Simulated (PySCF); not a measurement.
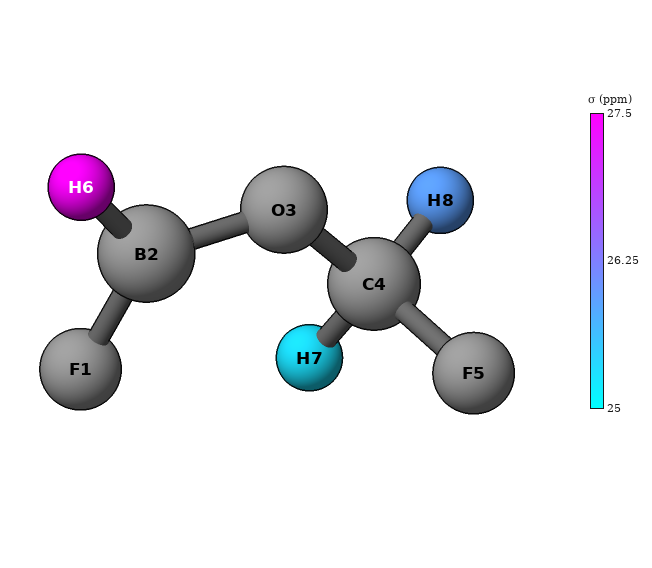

Atoms are coloured by their isotropic NMR shieldings (H only, the others grey). The geometry was computed by an optimisation with GFN2-xTB. No frequency run is at hand to confirm it as a minimum. Method: GIAO PBE0/pcSseg-1 NMR shielding, non-relativistic, gas phase (PySCF 2.14.0).

Give the isotropic NMR shieldings of the H atoms atom by atom.

```tsv
atom	σ (ppm)
H6	27.48
H7	25.29
H8	25.92
```

The geometry is semi-empirical. Around B such bond lengths and angles can be off by a tenth of an ångström or more and by several degrees, and values that hang on the shape move with them.

Time and hardware: the PBE0/pcSseg-1 NMR shielding run behind this (8 atoms in its input) took 6.1 s of wall time on one thread of Arm Neoverse V1, with a peak memory of 0.44 GiB. The host was shared with other jobs.
